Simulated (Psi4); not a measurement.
# C3H2O (propiolaldehyde): PBE0/6-311+G(d,p)

Aim: the energy change on altering one bond length of C3H2O (propiolaldehyde) at PBE0/6-311+G**, from 2 runs. 

Program for the calculation: Psi4 1.11.

2 further runs of the same task are left out: 1 that didn't finish, 1 set aside as unsound or not needed.

## (1) Starting point

The species is C3H2O (6 atoms), meant as a singlet with charge 0. SMILES: `C#CC=O`. The shape is that of a PBE0-D4/def2-TZVP optimisation.

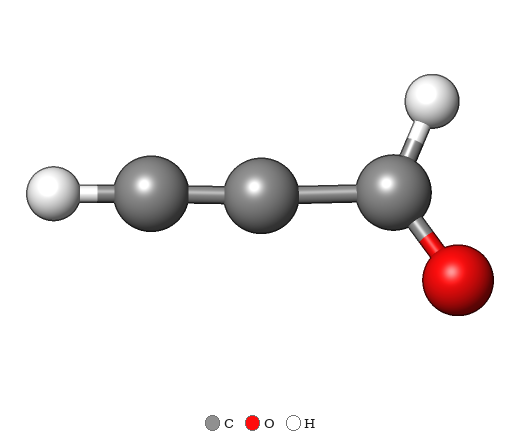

The structure, seen from a chosen angle (carbon grey, oxygen red, hydrogen white).

## (2) A single-point energy at PBE0/6-311+G(d,p)

The input, c3h2o.in:

```
memory 1.6 GB

molecule system {
  C     -0.362100     1.068300    -1.031800
  C     -0.096200     0.205600    -0.238600
  C      0.272800    -0.794900     0.734400
  O     -0.319100    -1.829900     0.889400
  H     -0.613300     1.822400    -1.741500
  H      1.160000    -0.535700     1.342000
  units angstrom
  symmetry c1
  no_reorient
  no_com
}

set globals {
  basis                6-311+G**
  reference            rks
  puream               true
  e_convergence        1e-09
  d_convergence        1e-08
  scf_type             pk
  dft_radial_points    99
  dft_spherical_points 590
}

result, w = energy("pbe0", return_wfn=True)
oeprop(w, "QUADRUPOLE", "DIPOLE", "MAYER_INDICES", title="PBE0")
print_variables()
```

The run is started by

```sh
$ psi4 -i c3h2o.in -o c3h2o.out -n 1
```

c3h2o.out:

```text
[...]
  Running in c1 symmetry.
[...]
  Nuclear repulsion =   89.271270824397220
[...]
  Multiplicity = 1
[...]
  Nalpha       = 14
  Nbeta        = 14
[...]
    Number of basis functions: 100
[...]
   @RKS iter   1:  -190.26273175676991   -5.71842e-01   6.75686e-03 ADIIS/DIIS
[...]
   @RKS iter  11:  -190.47682762698537   -9.40759e-12   7.80766e-09 DIIS
[...]
    Orbital Energies [Eh]
    ---------------------
    Doubly Occupied:
       1A    -19.227297     2A    -10.346274     3A    -10.264585
       4A    -10.256464     5A     -1.108706     6A     -0.823496
       7A     -0.706293     8A     -0.580456     9A     -0.542813
      10A     -0.487600    11A     -0.444460    12A     -0.332523
      13A     -0.331231    14A     -0.303697
[...]
  @RKS Final Energy:  -190.47682762698537
   => Energetics <=
    Nuclear Repulsion Energy =             89.2712708243972202
    One-Electron Energy =                -434.2691412567014595
    Two-Electron Energy =                 173.7137867369438027
    DFT Exchange-Correlation Energy =     -19.1927439316249213
    Empirical Dispersion Energy =           0.0000000000000000
    VV10 Nonlocal Energy =                  0.0000000000000000
    Total Energy =                       -190.4768276269853686
[...]
 Multipole Moments:
 ------------------------------------------------------------------------------------
     Multipole            Electronic (a.u.)      Nuclear  (a.u.)        Total (a.u.)
 ------------------------------------------------------------------------------------
 L = 1.  Multiply by 2.5417464519 to convert [e a0] to [Debye]
 Dipole X            :          6.2937330           -5.8942448            0.3994882
 Dipole Y            :         20.8728144          -19.8014952            1.0713192
 Dipole Z            :         -6.9602933            6.6134745           -0.3468188
 Magnitude           :                                                    1.1948217
 L = 2.  Multiply by 1.3450342976 to convert [e a0^2] to [Debye ang]
 Quadrupole XX       :        -30.5259251           13.6596069          -16.8663182
 Quadrupole XY       :          0.7204846           -2.8871146           -2.1666300
[...]
```

Wall time 9 s (1 thread of AMD EPYC 9R45 (Zen 5), shared host); peak memory 0.69 GiB.

## (3) The distorted shape

The input, calc.py:

```python
import psi4

psi4.set_memory(1600000000)
psi4.set_num_threads(1)
psi4.set_output_file('output.dat', False)

mol = psi4.geometry("""
0 1
C      0.65794217     4.36579458    -2.30130281
C      1.16042034     2.73552785    -0.80237204
C      1.85772928     0.84485687     1.03633148
O     -0.60301161    -3.45800984     1.68072242
H      0.18324296     5.79083705    -3.64244144
H      3.53429430     1.33467388     2.18452907
units au
symmetry c1
""")

options = {'basis': '6-311+G**', 'reference': 'rks', 'puream': True, 'e_convergence': 1e-09, 'd_convergence': 1e-08, 'scf_type': 'pk', 'dft_radial_points': 99, 'dft_spherical_points': 590}
psi4.set_options(options)

E, wfn = psi4.energy("PBE0", molecule=mol, return_wfn=True)
psi4.oeprop(wfn, "MAYER_INDICES", "WIBERG_LOWDIN_INDICES", "MULLIKEN_CHARGES")
print('E =', round(E, 9))
for k, v in sorted(psi4.core.scalar_variables().items()):
    print(f'{k:45s} {v:18.10f}')
```

The run is started by

```sh
$ python calc.py
```

output.dat:

```text
[...]
  Running in c1 symmetry.
[...]
  Nuclear repulsion =   70.914948241204755
[...]
  Multiplicity = 1
[...]
  Nalpha       = 14
  Nbeta        = 14
[...]
    Number of basis functions: 100
[...]
   @RKS iter   1:  -189.86120989670670   -9.37372e-01   7.38446e-03 ADIIS/DIIS
[...]
   @RKS iter  21:  -190.13446562390331   -3.52429e-12   2.41332e-09 DIIS
[...]
    Orbital Energies [Eh]
    ---------------------
    Doubly Occupied:
       1A    -19.228351     2A    -10.373189     3A    -10.315186
       4A    -10.304996     5A     -0.874014     6A     -0.865062
       7A     -0.765595     8A     -0.615163     9A     -0.531215
      10A     -0.398647    11A     -0.398086    12A     -0.298742
      13A     -0.273796    14A     -0.273601
[...]
  @RKS Final Energy:  -190.13446562390331
   => Energetics <=
    Nuclear Repulsion Energy =             70.9149482412047547
    One-Electron Energy =                -397.5161706590964741
    Two-Electron Energy =                 155.4093397872617572
    DFT Exchange-Correlation Energy =     -18.9425829932733336
    Empirical Dispersion Energy =           0.0000000000000000
    VV10 Nonlocal Energy =                  0.0000000000000000
    Total Energy =                       -190.1344656239033100
[...]
 Multipole Moments:
 ------------------------------------------------------------------------------------
     Multipole            Electronic (a.u.)      Nuclear  (a.u.)        Total (a.u.)
 ------------------------------------------------------------------------------------
 L = 1.  Multiply by 2.5417464519 to convert [e a0] to [Debye]
 Dipole X            :         -0.2899884            1.1388884            0.8489000
 Dipole Y            :         -0.2312598            2.6563397            2.4250799
 Dipole Z            :         -0.1034517           -0.7301314           -0.8335831
 Magnitude           :                                                    2.7012043
[...]
  Mulliken Charges: (a.u.)
   Center  Symbol    Alpha    Beta     Spin     Total
       1     C     3.59219  3.59219  0.00000 -1.18439
       2     C     2.40512  2.40512  0.00000  1.18975
       3     C     3.08118  3.08118  0.00000 -0.16236
       4     O     4.12553  4.12553  0.00000 -0.25107
       5     H     0.40356  0.40356  0.00000  0.19288
       6     H     0.39241  0.39241  0.00000  0.21518
   Total alpha = 14.00000, Total beta = 14.00000, Total charge = -0.00000
  Mayer Bond Indices:
[...]
```

On the terminal:

```text
E = -190.134465624
CURRENT ENERGY                                   -190.1344656239
CURRENT REFERENCE ENERGY                         -190.1344656239
DD SOLVATION ENERGY                                 0.0000000000
DFT FUNCTIONAL TOTAL ENERGY                      -190.1344656239
DFT TOTAL ENERGY                                 -190.1344656239
DFT VV10 ENERGY                                     0.0000000000
DFT XC ENERGY                                     -18.9425829933
GRID ELECTRONS ALPHA                               13.9999999174
GRID ELECTRONS BETA                                13.9999999174
GRID ELECTRONS TOTAL                               27.9999998349
NUCLEAR REPULSION ENERGY                           70.9149482412
ONE-ELECTRON ENERGY                              -397.5161706591
PCM POLARIZATION ENERGY                             0.0000000000
PE ENERGY                                           0.0000000000
SCF ITERATION ENERGY                             -190.1344656239
SCF ITERATIONS                                     21.0000000000
SCF TOTAL ENERGY                                 -190.1344656239
TWO-ELECTRON ENERGY                               155.4093397873
XC GRID RADIAL POINTS                              99.0000000000
XC GRID SPHERICAL POINTS                          590.0000000000
XC GRID TOTAL POINTS                           340869.0000000000
```

Wall time 14 s (1 thread of AMD EPYC 9R45 (Zen 5), shared host); peak memory 0.79 GiB.

## (4) Outcome

At PBE0/6-311+G**:

| quantity | value |
| --- | --- |
| first shape: total energy | -190.47683 Eh |
| first shape: dipole moment | 3.04 D |
| first shape: HOMO energy | -8.26 eV |
| first shape: LUMO energy | -2.25 eV |
| first shape: HOMO–LUMO gap | 6.01 eV |
| distorted shape: total energy | -190.13447 Eh |
| distorted shape: dipole moment | 6.87 D |
| distorted shape: HOMO energy | -7.45 eV |
| distorted shape: LUMO energy | -4.99 eV |
| distorted shape: HOMO–LUMO gap | 2.46 eV |
| energy change with the C3–O4 bond stretched from 1.202 to 2.645 Å | 9.316 eV |

What this shows: One bond (distorted shape) is far stretched, which a spin-restricted single reference describes badly; a broken-symmetry solution may lie lower. With the C3–O4 bond stretched from 1.202 to 2.645 Å the energy rises by 9.32 eV (899 kJ/mol). The first shape isn't relaxed at this level, so the change isn't measured from a minimum. A restricted reference can't describe the breaking bond well at this length.
